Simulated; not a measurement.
# A ladder of settings on liquid (K,Li)2CO3 at 1000 K (114 atoms), part 2 of 3

One fixed geometry of liquid (K,Li)2CO3 at 1000 K (114 atoms) is solved on a ladder of settings. A setting counts as converged where the r.m.s. difference of forces stays under 1 % of the r.m.s. force.

Kohn-Sham DFT, PBE, PAW (set soft_2), plane waves.

The cell: 19 C, 57 O, 14 K and 24 Li. The network of bonds at the start is that of the classical potential that made the cell. Only the Γ point is sampled, in a cell whose shortest periodic width is 12 Å.

So far. Step 2 (Plane-wave single point): The r.m.s. force component of 2.5 eV/Å and the pressure of 6.4 GPa set the scale for the differences below.

## (3) Functional HSE06

HSE06 mixes in a quarter of exact exchange at short range, which counters self-interaction, at a higher cost.

This step: Kohn-Sham DFT, HSE06, PAW (set soft_2), plane waves.

input.yaml reads:

```yaml
crystal:
  lattice:
    - [11.7456, 0.0, 0.0]
    - [0.0, 11.7456, 0.0]
    - [0.0, 0.0, 11.7456]
  atoms:
    [... the 114 atom lines of step 2 ...]
kpoints:
  mp_grid: { grid: [1, 1, 1] }
hamiltonian:
  xc: hse06
scf:
  occupations: { method: fixed }
output:
  forces: true
  stress: true
  populations: true
  dos:
    method: { smearing: { sigma: 0.1 } }
    de: 0.1
    projected: { site_lists: { C: [C], K: [K], Li: [Li], O: [O] } }
  eigenvalues: true
```

Run with:

```bash
dft run input.yaml --threads 4 --pin off --max-ram 8192MiB --backend cpu --events-out ev --progress --plain --runs-dir out
```

Numbers of over 12 decimals in the logs are rounded to 6 here.

Output:

```text
Warning: output.stress: scf.convergence.dr2_threshold = 1e-7 eV (the SCF's general default) is looser than the 1.6e-9 eV advised for a printed stress (1e-10 eV for each atom of the cell: 114, of which 16 are counted). What an SCF threshold leaves in a stress goes as its square root, and in the free energy as the threshold itself, and one threshold admits the most on a small cell: [...]
Warning: output.stress: scf.exx.energy_threshold = 1e-6 eV is looser than the 1.6e-7 eV advised for a stress under a hybrid functional (1e-8 eV for each atom of the cell: 114, of which 16 are counted). Every SCF of the exchange loop can meet its threshold on dr2 while the loop round them stops early: [...]
exact exchange: scf.exx.singularity resolves to wigner_seitz, which cuts the screened interaction at the faces of the exchange supercell's Wigner-Seitz cell, so that each pair interacts once, at the shortest of its separations (the periodic images that this leaves out come, [...]
[...]
davidson cushion auto → on  (no smearing: the cushion is to keep the highest requested band from converging to the state above it; pin scf.eigensolver.cushion to override)
Crystal: 114 atoms, lattice volume = 1620.413 Å³
Basis set: ecut = 420 eV, 31559 PW (Γ), exchange–correlation on 160×160×160 points (8 copies of the dense FFT grid, shifted against one another)
Bands: 422, of which v1, the nominal top of the filled ones, is band 308 counted from 1 (307 counted from 0)
Symmetry: 1 space group operations
[...]
k-points: 1
[...]
SCF iter   1: F=—  HF=-63593.645273 eV  |F-HF|=—  |Δ(HF+E_count)|=         —  Δρ=3.16e-3  dr2=3.08e-1  ethr=1.77e-3  ⟨swp⟩=13.0  Hψ=2456  notcnv=0
[...]
iter 5 solved again at ethr=3.69e-8 eV; its pass at ethr=7.72e-7 eV (dr2=2.27e-4 eV) is discarded
SCF iter   5: F=-63593.646966 eV  HF=-63593.646761 eV  |F-HF|=2.05e-4  |Δ(HF+E_count)|=   6.47e-4  Δρ=1.55e-4  dr2=2.30e-4  ethr=3.69e-8  ⟨swp⟩=4.0  Hψ=2125  notcnv=0
SCF 1 stopped early in 5 iterations: F = -63593.646966 eV  dr2 = 2.30e-4
[...]
Exchange kernel: α = 0.2500, screened, ω = 0.2079 Å⁻¹, Wigner–Seitz truncation, v(0) = 972.2797 eV·Å³, q-mesh 1×1×1, nearest image of the exchange supercell L = 11.75 Å, pair-density grid 60×60×60, without the augmentation charges, whose exchange is taken in its separable form (sized by the pseudopotential files, [...]
Frozen-core exchange: fock
SCF iter   1: F=—  HF=-63596.618257 eV  |F-HF|=—  |Δ(HF+E_count)|=         —  Δρ=8.26e-3  dr2=9.42e-1  ethr=3.73e-7  ⟨swp⟩=12.0  Hψ=2777  notcnv=0
[...]
SCF iter   6: F=—  HF=-63596.504852 eV  |F-HF|=—  |Δ(HF+E_count)|=   7.51e-3  Δρ=4.07e-4  dr2=2.40e-3  ethr=5.05e-8  ⟨swp⟩=6.0  Hψ=1610  notcnv=0
SCF iter   7: F=-63596.504103 eV  HF=-63596.504126 eV  |F-HF|=2.35e-5  |Δ(HF+E_count)|=   7.26e-4  Δρ=7.04e-5  dr2=5.61e-5  ethr=5.05e-8  ⟨swp⟩=4.0  Hψ=1540  notcnv=0
SCF 2 stopped early in 7 iterations: F = -63596.504103 eV  dr2 = 5.61e-5
  Residual-converged pass: ⟨swp⟩=4.0  Hψ=1122  notcnv=0  max |occ|·‖R‖ = 6.1e-6 eV (tolerance 6.7e-6 eV)  dr2=5.62e-5  dr2_onsite=2.50e-6  max |Δocc| = 0.0e0
hybrid outer 1: dexx = +2.293e-1 eV, tail = 3.52e-4 eV
[...]
Frozen-core exchange: fock
SCF iter   1: F=—  HF=-63596.503267 eV  |F-HF|=—  |Δ(HF+E_count)|=         —  Δρ=7.26e-5  dr2=5.78e-5  ethr=2.86e-7  ⟨swp⟩=7.0  Hψ=1124  notcnv=0
[...]
SCF iter   5: F=—  HF=-63596.503258 eV  |F-HF|=—  |Δ(HF+E_count)|=   7.60e-8  Δρ=2.00e-6  dr2=3.82e-8  ethr=1.40e-11  ⟨swp⟩=13.0  Hψ=1481  notcnv=0
SCF iter   6: F=-63596.503258 eV  HF=-63596.503258 eV  |F-HF|=7.57e-10  |Δ(HF+E_count)|=   1.01e-8  Δρ=4.02e-7  dr2=2.45e-9  ethr=1.00e-11 (applied; sched 5.98e-12)  ⟨swp⟩=3.0  Hψ=956  notcnv=0
SCF 3 converged in 6 iterations: F = -63596.503258 eV  dr2 = 2.45e-9
[...]
hybrid outer 2: dexx = +6.718e-6 eV, tail = 5.71e-8 eV, Δε = 2.40e-3 eV (about 3.44e-5 eV left of the loop's levels), ΔF = 1.15e-2 eV/Å (tail 7.87e-4)
hybrid SCF converged: 2 outer / 13 inner (+5 warm-up), last move |dexx| = 6.72e-6 eV, tail = 5.71e-8 eV
Stability not checked: this state was not tested for a lower state beside it, because the functional holds exact exchange (a hybrid, or Hartree-Fock), whose exchange loop this test does not read (fock_operator; see scf.lower_state_search)
Free energy (F): -63596.503258 eV
Frozen-core exchange: fock
[...]
Internal energy: -63596.503258 eV  (E = F + TS)
E sigma→0 (E₀):  -63596.503258 eV
Fermi energy:    2.301884 eV
[...]
Σ components = -63596.503258   (vs F -63596.503258, Δ=-7.28e-12)
--- Forces (eV/Å), atoms counted from 1 ---
  atom   1  C      1.37635245    -2.81115935     0.16342858
  atom   2  O      1.33639951     2.72429630     2.10404774
  atom   3  O     -1.87768144    -0.10180567    -4.48582505
  atom   4  O     -0.88868996     0.26482439     1.39046294
[...]
atom 114  Li     0.33031557     0.50576400    -0.80014812
  max |Σ_I F_I| component: 4.11e-4 eV/Å
--- Stress (GPa, compression-positive) ---
        1.927362      -0.372892      -1.916053
       -0.372891       3.818206       0.106806
       -1.916051       0.106808       4.115390
  P = ⅓ Tr σ = 3.2870 GPa (32.870 kbar)
--- Band table (eV) ---
[...]
--- Löwdin populations: 114 sites ---
  site symbol       q [e]
     0      C      3.3104
     1      O      6.7022
     2      O      6.7287
[...]
113     Li      2.2306
  spilling = 0.009218 (of n_electrons = 616.000000)
```

It took 3.4 min on 4 threads of Intel Xeon 6975P-C (Granite Rapids), shared host; peak memory 5.5 GiB; 13 min of CPU time.

The program notes that the exchange threshold is loose for the stress and the SCF threshold is loose for the stress.

Forces differ from the reference by 425 meV/Å r.m.s., 17 % of their size; the pressure by -3.1 GPa and the gap by +1.7 eV. It took 3.4 min and 18 cycles; the reference's time can't be set against it, since the two runs asked for unlike analyses.

The run gave:

| Item | Value |
| --- | --- |
| free energy | -63596.5033 eV |
| free energy per atom | -557.8641 eV/atom |
| SCF cycles | 18 |
| pressure | 3.287 GPa |
| r.m.s. force component | 2.359 eV/Å |
| longest force | 11.96 eV/Å |
| Fermi energy | 2.302 eV |
| gap (highest filled to lowest empty level) | 3.446 eV |
| spilling of the projection | 0.009218 |

Length of the force by element and coordination:

| element | coordination | atoms | mean length of the force (eV/Å) | spread | least | most |
| --- | --- | --- | --- | --- | --- | --- |
| C | all | 19 | 5.27 | 2.20 | 1.25 | 10.2 |
| K | all | 14 | 0.554 | 0.228 | 0.311 | 0.911 |
| K | 3 | 2 | 0.454 | 0.0582 | 0.396 | 0.512 |
| K | 4 | 4 | 0.702 | 0.228 | 0.327 | 0.911 |
| K | 5 | 3 | 0.685 | 0.262 | 0.315 | 0.891 |
| K | 6 | 4 | 0.396 | 0.0808 | 0.311 | 0.490 |
| K | 7 | 1 | 0.398 | 0 | 0.398 | 0.398 |
| Li | all | 24 | 0.681 | 0.356 | 0.178 | 1.86 |
| Li | 3 | 2 | 0.49 | 0.0184 | 0.472 | 0.508 |
| Li | 4 | 9 | 0.675 | 0.285 | 0.178 | 1.16 |
| Li | 5 | 12 | 0.747 | 0.414 | 0.202 | 1.86 |
| Li | 6 | 1 | 0.316 | 0 | 0.316 | 0.316 |
| O | all | 57 | 4.03 | 2.44 | 0.519 | 12.0 |
| O | 2 | 1 | 7.11 | 0 | 7.11 | 7.11 |
| O | 3 | 11 | 4.36 | 2.51 | 1.28 | 8.91 |
| O | 4 | 27 | 4.05 | 2.55 | 0.713 | 12.0 |
| O | 5 | 18 | 3.62 | 2.09 | 0.519 | 9.13 |

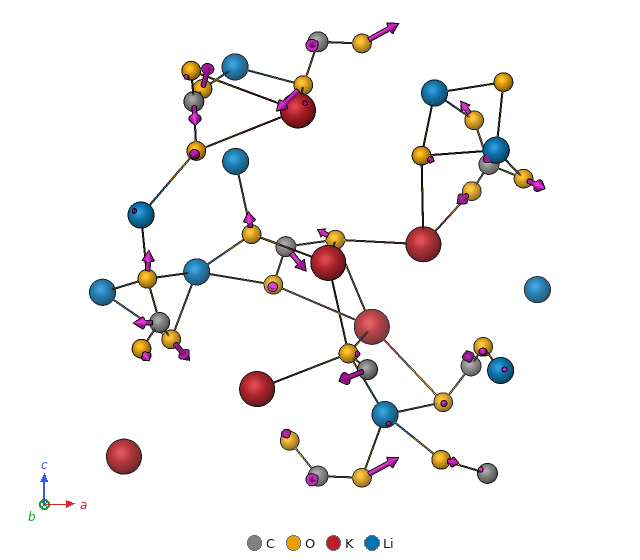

Forces as arrows; the longest in the cell is 12.0 eV/Å. Drawn is a slice 4 Å thick, seen along the normal of the ac plane. Bonds to atoms that aren't drawn are left out.

Löwdin charges by element and coordination (they lack the spilled electrons, 0.050 e an atom on average):

| element | coordination | atoms | mean charge (e) | spread | least | most |
| --- | --- | --- | --- | --- | --- | --- |
| C | all | 19 | 0.704 | 0.0209 | 0.672 | 0.745 |
| K | all | 14 | 0.865 | 0.0108 | 0.848 | 0.890 |
| K | 3 | 2 | 0.876 | 0.0012 | 0.875 | 0.877 |
| K | 4 | 4 | 0.868 | 0.0146 | 0.848 | 0.890 |
| K | 5 | 3 | 0.855 | 0.0048 | 0.850 | 0.862 |
| K | 6 | 4 | 0.864 | 0.0047 | 0.858 | 0.871 |
| K | 7 | 1 | 0.864 | 0 | 0.864 | 0.864 |
| Li | all | 24 | 0.781 | 0.0153 | 0.760 | 0.826 |
| Li | 3 | 2 | 0.802 | 0.0243 | 0.777 | 0.826 |
| Li | 4 | 9 | 0.784 | 0.013 | 0.767 | 0.815 |
| Li | 5 | 12 | 0.777 | 0.0112 | 0.760 | 0.795 |
| Li | 6 | 1 | 0.762 | 0 | 0.762 | 0.762 |
| O | all | 57 | -0.676 | 0.0453 | -0.765 | -0.577 |
| O | 2 | 1 | -0.605 | 0 | -0.605 | -0.605 |
| O | 3 | 11 | -0.663 | 0.0331 | -0.735 | -0.604 |
| O | 4 | 27 | -0.679 | 0.0478 | -0.765 | -0.589 |
| O | 5 | 18 | -0.683 | 0.0443 | -0.751 | -0.577 |

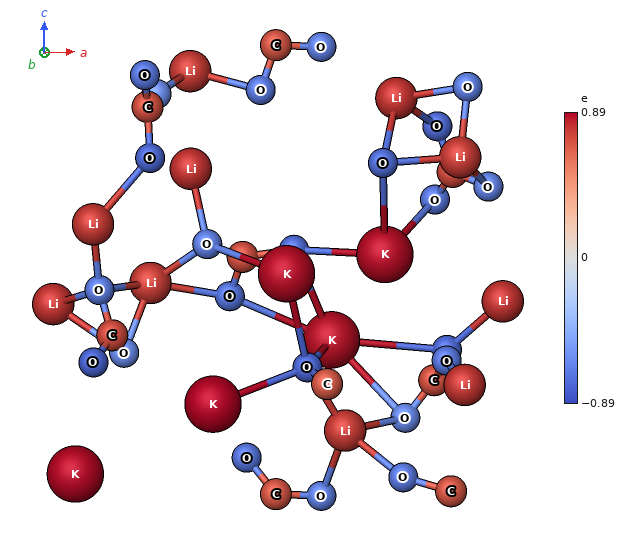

Atoms coloured by Löwdin charge. Drawn is a slice 4 Å thick, seen along the normal of the ac plane. Bonds to atoms that aren't drawn are left out.

States in the cell by windows of 1 eV, zero at the Fermi level; the larger projections on atomic orbitals stand beside the total:

| from (eV) | to (eV) | total | O p | C p | O s | K p |
| --- | --- | --- | --- | --- | --- | --- |
| -14 | -13 | 31.2 | 0.4 | 0.1 | 0.0 | 30.6 |
| -13 | -11 | 0.0 | 0.0 | 0.0 | 0.0 | 0.0 |
| -11 | -10 | 6.0 | 3.4 | 0.0 | 1.5 | 0.0 |
| -10 | -9 | 19.7 | 11.4 | 0.6 | 4.9 | 0.1 |
| -9 | -8 | 41.1 | 25.4 | 6.4 | 6.4 | 0.2 |
| -8 | -7 | 55.2 | 35.8 | 11.3 | 6.2 | 0.3 |
| -7 | -6 | 29.9 | 19.2 | 6.7 | 3.0 | 0.1 |
| -6 | -5 | 2.0 | 1.9 | 0.0 | 0.0 | 0.0 |
| -5 | -4 | 20.2 | 19.1 | 0.1 | 0.1 | 0.0 |
| -4 | -3 | 52.0 | 49.7 | 0.2 | 0.2 | 0.1 |
| -3 | -2 | 71.1 | 68.8 | 0.1 | 0.1 | 0.1 |
| -2 | -1 | 29.7 | 28.9 | 0.0 | 0.0 | 0.0 |
| -1 | 0 | 13.8 | 13.5 | 0.0 | 0.0 | 0.0 |
| 0 | 1 | 1.2 | 1.2 | 0.0 | 0.0 | 0.0 |
| 1 | 3 | 0.0 | 0.0 | 0.0 | 0.0 | 0.0 |
| 3 | 4 | 3.0 | 0.5 | 0.5 | 0.3 | 0.0 |
| 4 | 5 | 12.7 | 2.0 | 2.2 | 0.7 | 0.0 |

With fixed occupations the program's Fermi level is the highest filled level; weight inside the gap is the broadening of levels at its edges.

Between -26 and -14 eV lie 162 more states.

The stored curve holds about 536 of the 616 electrons; the rest, give or take the few that broadening carries across the Fermi level, lie in deeper levels below its range.

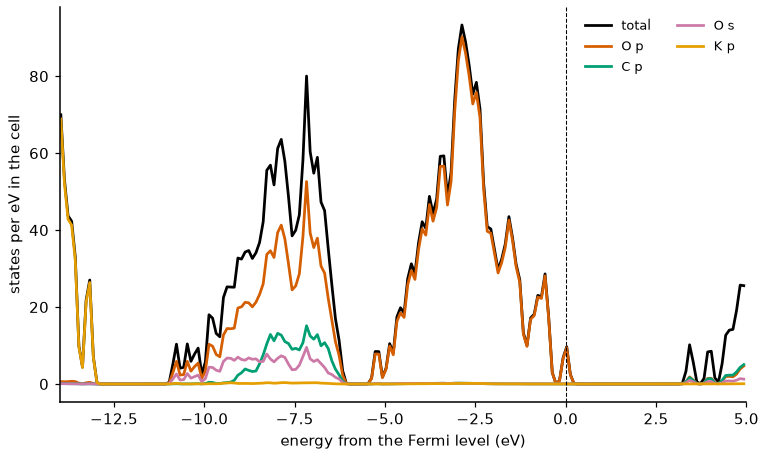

Total and projected density of states, with the broadening of the input.

The levels nearest the highest filled one (over half full), pooled over k-points and spins:

| level less the highest filled one (eV) | occupation |
| --- | --- |
| -0.772 | 2 |
| -0.738 | 2 |
| -0.591 | 2 |
| -0.566 | 2 |
| -0.501 | 2 |
| 0 | 2 |
| 3.45 | 0 |
| 3.98 | 0 |
| 4.42 | 0 |
| 4.56 | 0 |
| 4.71 | 0 |
| 4.81 | 0 |

## (4) Functional r2SCAN (500 eV)

The meta-GGA r2SCAN uses the kinetic energy density as well as the density and its gradient. Besides, the cutoff goes from 420 to 500 eV.

This step: Kohn-Sham DFT, r2SCAN, PAW (set soft_2), plane waves.

input.yaml: that of step 3 with these lines changed.

```diff
@@ -10,3 +10,3 @@
 hamiltonian:
-  xc: hse06
+  xc: r2scan
 scf:
@@ -18,3 +18,3 @@
   dos:
-    method: { smearing: { sigma: 0.1 } }
+    method: { smearing: { sigma: 0.15 } }
     de: 0.1
```

Output:

```text
[...]
Crystal: 114 atoms, lattice volume = 1620.413 Å³
Basis set: ecut = 500 eV, 41155 PW (Γ), exchange–correlation on 360×360×360 points (64 copies of the dense FFT grid, shifted against one another)
Bands: 422, of which v1, the nominal top of the filled ones, is band 308 counted from 1 (307 counted from 0)
Symmetry: 1 space group operations
[...]
k-points: 1
[...]
SCF iter   1: F=—  HF=-63751.887222 eV  |F-HF|=—  |Δ(HF+E_count)|=         —  Δρ=8.71e-3  dr2=1.27e0  dr2_τ=1.16e1  ethr=1.77e-3  ⟨swp⟩=5.0  Hψ=1489  notcnv=0  defer=112
[...]
SCF iter  10: F=—  HF=-63753.798577 eV  |F-HF|=—  |Δ(HF+E_count)|=   3.79e-7  Δρ=3.26e-6  dr2=1.65e-7  dr2_τ=2.19e-8  ethr=1.62e-11  ⟨swp⟩=18.0  Hψ=2928  notcnv=0
SCF iter  11: F=-63753.798577 eV  HF=-63753.798577 eV  |F-HF|=1.36e-8  |Δ(HF+E_count)|=   4.25e-8  Δρ=7.18e-7  dr2=9.78e-9  dr2_τ=8.25e-10  ethr=1.62e-11  ⟨swp⟩=4.0  Hψ=1224  notcnv=0
SCF 1 converged in 11 iterations: F = -63753.798577 eV  dr2 = 9.78e-9
[...]
SCF converged after 11 iterations
Free energy (F): -63753.798577 eV
[...]
Internal energy: -63753.798577 eV  (E = F + TS)
E sigma→0 (E₀):  -63753.798577 eV
Fermi energy:    3.178356 eV
[...]
Σ components = -63753.798577   (vs F -63753.798577, Δ=0.00e0)
--- Forces (eV/Å), atoms counted from 1 ---
  atom   1  C      1.26782037    -2.71881113     0.20937285
  atom   2  O      1.05591461     2.35578733     1.94516981
  atom   3  O     -1.65316688    -0.13075984    -4.02912142
  atom   4  O     -0.62476829     0.54777444     1.01101980
[...]
atom 114  Li     0.33454485     0.48791745    -0.80777815
  max |Σ_I F_I| component: 2.47e-4 eV/Å
--- Stress (GPa, compression-positive) ---
        2.153352      -0.298048      -1.974522
       -0.298049       4.338919       0.115818
       -1.974525       0.115819       4.958628
  P = ⅓ Tr σ = 3.8170 GPa (38.170 kbar)
--- Band table (eV) ---
[...]
--- Löwdin populations: 114 sites ---
  site symbol       q [e]
     0      C      3.3266
     1      O      6.6949
     2      O      6.7206
[...]
113     Li      2.2336
  spilling = 0.009155 (of n_electrons = 616.000000)
```

Elapsed: 32 s, on 4 threads; peak memory 4.7 GiB.

Forces differ from the reference by 231 meV/Å r.m.s., 9.3 % of their size; the pressure by -2.5 GPa and the gap by +0.42 eV. It took 32 s and 11 cycles; the reference's time can't be set against it, since the two runs asked for unlike analyses.

## (5) Accuracy high

The program's preset is set to high. The cutoff stays at 420 eV, so this doesn't test the plane-wave basis.

This step: Kohn-Sham DFT, PBE, PAW (set soft_2), plane waves.

input.yaml, the sections that differ from step 4:

```yaml
hamiltonian:
  xc: pbe
output:
  forces: true
  stress: true
  populations: true
  dos:
    method: { smearing: { sigma: 0.1 } }
    de: 0.1
    projected: { site_lists: { C: [C], K: [K], Li: [Li], O: [O] } }
  eigenvalues: true
accuracy: high
# crystal, kpoints, scf: as in step 4
```

Output:

```text
[...]
Crystal: 114 atoms, lattice volume = 1620.413 Å³
Basis set: ecut = 420 eV, 31559 PW (Γ), exchange–correlation on 180×180×180 points (8 copies of the dense FFT grid, shifted against one another)
Bands: 422, of which v1, the nominal top of the filled ones, is band 308 counted from 1 (307 counted from 0)
Symmetry: 1 space group operations
[...]
k-points: 1
[...]
SCF iter   1: F=—  HF=-63593.641045 eV  |F-HF|=—  |Δ(HF+E_count)|=         —  Δρ=3.06e-3  dr2=3.03e-1  ethr=1.77e-3  ⟨swp⟩=5.0  Hψ=1469  notcnv=0  defer=112
[...]
SCF iter  12: F=—  HF=-63593.579391 eV  |F-HF|=—  |Δ(HF+E_count)|=   8.22e-9  Δρ=3.96e-7  dr2=2.31e-9  ethr=1.27e-12  ⟨swp⟩=2.0  Hψ=580  notcnv=0
SCF iter  13: F=-63593.579391 eV  HF=-63593.579391 eV  |F-HF|=7.28e-11  |Δ(HF+E_count)|=   1.02e-9  Δρ=1.54e-7  dr2=3.48e-10  ethr=1.00e-12  ⟨swp⟩=4.0  Hψ=1172  notcnv=0
SCF 1 converged in 13 iterations: F = -63593.579391 eV  dr2 = 3.48e-10
[...]
SCF converged after 13 iterations
Free energy (F): -63593.579391 eV
[...]
Internal energy: -63593.579391 eV  (E = F + TS)
E sigma→0 (E₀):  -63593.579391 eV
Fermi energy:    3.555044 eV
[...]
Σ components = -63593.579391   (vs F -63593.579391, Δ=0.00e0)
--- Forces (eV/Å), atoms counted from 1 ---
  atom   1  C      1.07136662    -2.61193799     0.36166757
  atom   2  O      0.80737033     1.99420789     1.75569444
  atom   3  O     -1.51318471    -0.11048041    -3.54312063
  atom   4  O     -0.42340535     0.81722084     0.63369535
[...]
atom 114  Li     0.31998291     0.48083071    -0.77993979
  max |Σ_I F_I| component: 1.77e-5 eV/Å
--- Stress (GPa, compression-positive) ---
        4.465935      -0.197749      -1.994463
       -0.197747       6.810465       0.095034
       -1.994461       0.095034       7.790585
  P = ⅓ Tr σ = 6.3557 GPa (63.557 kbar)
--- Band table (eV) ---
[...]
--- Löwdin populations: 114 sites ---
  site symbol       q [e]
     0      C      3.3709
     1      O      6.6711
     2      O      6.6978
[...]
113     Li      2.2437
  spilling = 0.009398 (of n_electrons = 616.000000)
```

The job ended after 14 s (4 threads; peak memory 2.4 GiB; 52 s of CPU time).

Forces differ from the reference by 0.018 meV/Å r.m.s., 7.0e-4 % of their size, well within a tolerance of 1 %.

## (6) Cutoff 300 eV

The basis is cut, and this run measures the price in accuracy. It goes from 420 to 300 eV.

input.yaml, the sections that differ from step 5:

```yaml
output:
  forces: true
  stress: true
  populations: intrinsic
  dos:
    method: { smearing: { sigma: 0.15 } }
    de: 0.1
    projected: { site_lists: { C: [C], K: [K], Li: [Li], O: [O] } }
  eigenvalues: true
basis:
  ecutwfc: "300 eV"
# crystal, kpoints, hamiltonian, scf: as in step 5
# accuracy: removed
```

Output:

```text
Warning: basis.ecutwfc = 300 eV is below the records' recommended 420 eV, and the density's cutoff is lower with it unless basis.ecutrho_ratio is high enough to keep the records' density cutoff: compare with a run at a higher cutoff
[...]
Crystal: 114 atoms, lattice volume = 1620.413 Å³
Basis set: ecut = 300 eV, 19213 PW (Γ), exchange–correlation on 144×144×144 points (8 copies of the dense FFT grid, shifted against one another)
Bands: 422, of which v1, the nominal top of the filled ones, is band 308 counted from 1 (307 counted from 0)
Symmetry: 1 space group operations
[...]
k-points: 1
[...]
SCF iter   1: F=—  HF=-63564.407938 eV  |F-HF|=—  |Δ(HF+E_count)|=         —  Δρ=1.53e-2  dr2=1.06e0  ethr=1.77e-3  ⟨swp⟩=5.0  Hψ=1467  notcnv=0  defer=112
[...]
SCF iter  10: F=-63564.439121 eV  HF=-63564.439121 eV  |F-HF|=1.92e-8  |Δ(HF+E_count)|=   4.87e-8  Δρ=2.36e-6  dr2=9.39e-8  ethr=1.62e-11  ⟨swp⟩=16.0  Hψ=2942  notcnv=0
SCF 1 converged in 10 iterations: F = -63564.439121 eV  dr2 = 9.39e-8
[...]
SCF converged after 10 iterations
Free energy (F): -63564.439121 eV
[...]
Internal energy: -63564.439121 eV  (E = F + TS)
E sigma→0 (E₀):  -63564.439121 eV
Fermi energy:    3.553317 eV
[...]
--- Forces (eV/Å), atoms counted from 1 ---
  atom   1  C      1.03355980    -2.58455902     0.44304479
  atom   2  O      0.59856074     1.74596344     1.64066478
  atom   3  O     -1.42410242    -0.11078506    -3.25186688
  atom   4  O     -0.28545336     1.03673178     0.38282347
  atom   5  C     -0.31152881     1.87429245     0.75023334
  atom   6  O     -2.56934694     0.14267239     4.33422214
  atom   7  O     -2.68922122     3.42370015    -3.20270328
  atom   8  O      4.60693376    -5.64991125    -1.83347801
  atom   9  C     -2.08196467     0.06278560     3.83735529
  atom  10  O      0.81469303     0.36191363    -0.55840225
  atom  11  O     -1.13412477     2.13145448     0.58003696
  atom  12  O      2.33172987    -2.08496470    -4.55777286
  atom  13  C     -3.04015786    -1.28276841    -2.46029065
  atom  14  O      2.04515369    -0.28529433    -6.06340221
[...]
atom 113  Li    -0.19482334    -0.00029448     0.28277267
  atom 114  Li     0.31931977     0.48625190    -0.78471302
  max |Σ_I F_I| component: 7.99e-5 eV/Å
--- Stress (GPa, compression-positive) ---
        4.915747      -0.140247      -1.943797
       -0.140246       7.303562       0.101767
       -1.943795       0.101766       8.522386
  P = ⅓ Tr σ = 6.9139 GPa (69.139 kbar)
--- Band table (eV) ---
[...]
--- intrinsic populations: 114 sites ---
  site symbol       q [e]
     0      C      3.3976
     1      O      6.7555
     2      O      6.7859
[...]
113     Li      2.2419
  spilling = -0.000000 (of n_electrons = 616.000000)
```

The job ended after 8.4 s (4 threads; peak memory 1.6 GiB; 31 s of CPU time).

The program notes that the cutoff lies under the one recommended for these potentials.

Forces differ from the reference by 109 meV/Å r.m.s., 4.4 % of their size, over a tolerance of 1 %; the energy by +256 meV/atom, the pressure by +0.56 GPa and the gap by -0.0074 eV. The setting is coarser than the default on purpose.

(Part 2 of 3 ends here.)

[Logs are printed without paths, hosts, clocks, repeated set-up lines and the standing remarks that a program may print on its own settings, such as how far it seeks lower states.]

[Hosts, paths, dates, database ids (printed as entryN), source tags and the programs' standing remarks are cut or masked in the printed files.]
